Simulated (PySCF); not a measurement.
**Excited-state calculation of CH₄F₃P₃Si**

CH₄F₃P₃Si, SMILES FC(F)(F)p1[pH]p1[SiH3], computed with TDDFT HF/def2-SVPD, vertical, gas phase, core orbitals frozen in the response (PySCF 2.14.0).

The geometry comes from this level: GFN2-xTB. It belongs to a series of runs on one base structure; here: HF/def2-SVPD; 1 states.

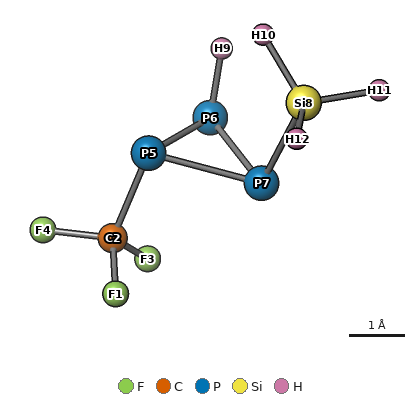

*The input geometry (ball-and-stick view, seen at a tilt; atoms are numbered from 1 in the order of the input).*

Bond lengths as drawn: C–F 1.34 Å, C–P 1.88 Å, H–P 1.40 Å, H–Si 1.46 to 1.47 Å, P–P 2.16 to 2.20 Å and P–Si 2.27 Å.

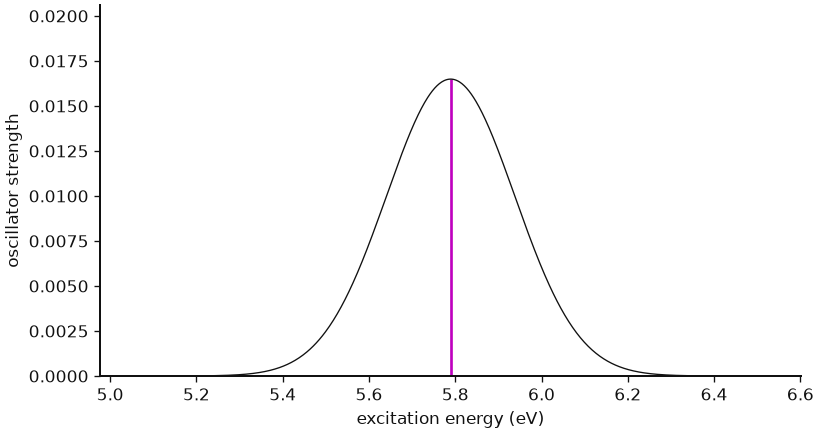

*Computed excitations as sticks (degenerate states added up, dark ones marked on the axis), with a Gaussian envelope of 0.35 eV full width at half maximum, scaled to the tallest.*

Of the 1 states the lowest lies at 5.79 eV (f = 0.016); the strongest line is at 5.79 eV, or 214 nm (f = 0.016).

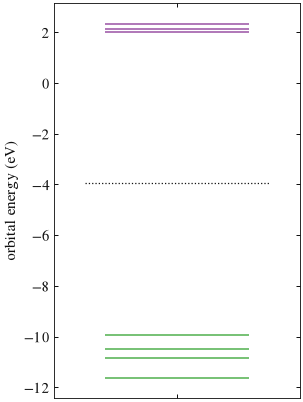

*Orbital energies near the frontier; the dotted line parts filled from empty levels, and levels within 0.02 eV of each other stand side by side.*

Highest filled −9.92 eV, lowest empty 2.02 eV, 11.94 eV apart.

The input and output of the run follow.

**Input file**
```
{"job": {"kind": "uv", "xc": "HF", "basis": "def2-SVPD", "nstates": 1, "ntriplets": 5, "tda": false}, "charge": 0, "multiplicity": 1}
F     -2.244513    -2.066372    -0.005115
C     -2.329276    -0.729664     0.001883
F     -2.570852    -0.351374    -1.260778
F     -3.421396    -0.415505     0.711623
P     -0.792930     0.033908     0.778170
P     -0.572279     1.611612    -0.685776
P      0.495400    -0.299028    -0.927910
Si     2.469685    -0.048551     0.168348
H      0.372574     2.296448     0.095646
H      2.387324     0.952905     1.239043
H      3.418993     0.378810    -0.859344
H      2.788467    -1.363874     0.718182
```

The first line tells a small driver script what to run in PySCF; the rest is the geometry in Å.

Command:
```bash
OMP_NUM_THREADS=1 python <driver script> task.json out
```

**What the program printed**
```
final grid: 115216 points
cycle   1  E = -1648.7945166007  dE =  1.318e+00  |g| = 9.252e-01  |ddm| = 4.144e+00
cycle   2  E = -1648.9443965056  dE = -1.499e-01  |g| = 5.706e-01  |ddm| = 1.605e+00
cycle   3  E = -1649.0035121028  dE = -5.912e-02  |g| = 7.846e-02  |ddm| = 6.406e-01
cycle   4  E = -1649.0064138526  dE = -2.902e-03  |g| = 2.484e-02  |ddm| = 2.579e-01
cycle   5  E = -1649.0067602971  dE = -3.464e-04  |g| = 5.400e-03  |ddm| = 8.306e-02
cycle   6  E = -1649.0067888301  dE = -2.853e-05  |g| = 2.088e-03  |ddm| = 2.796e-02
cycle   7  E = -1649.0067923387  dE = -3.509e-06  |g| = 7.387e-04  |ddm| = 8.701e-03
cycle   8  E = -1649.0067930177  dE = -6.790e-07  |g| = 2.406e-04  |ddm| = 4.879e-03
cycle   9  E = -1649.0067930877  dE = -7.000e-08  |g| = 8.747e-05  |ddm| = 1.461e-03
cycle  10  E = -1649.0067930939  dE = -6.240e-09  |g| = 3.163e-05  |ddm| = 3.589e-04
cycle  11  E = -1649.0067930948  dE = -9.072e-10  |g| = 9.035e-06  |ddm| = 1.371e-04
converged SCF energy = -1649.0067930948

Static polarisability (au): isotropic 110.266, principal 93.308 107.288 130.201

Singlet excitations
state   eV       nm        f      main configurations
  1   5.7893    214.2   0.01649   H->L+1 0.61, H->L 0.11, H->L+3 0.10

Triplet excitations (Tamm-Dancoff, eV): 4.6028 4.8625 4.9766 5.2455 5.5629
```

**Summary**

- outcome: converged
- total energy: −1649.006793 hartree
- HOMO: −9.92 eV
- LUMO: 2.02 eV
- dipole moment: 3.64 D
- mean polarisability: 110.27 a.u.
- lowest singlet excitation: 5.79 eV
- hardware: 1 CPU thread, shared host
- wall time: 22 s
- peak memory: 0.87 GiB

**Notes**

Settings noted for this run: HF/def2-SVPD; 1 states.

Hardware used: one thread of Arm Neoverse N1. The machine was shared with other jobs.
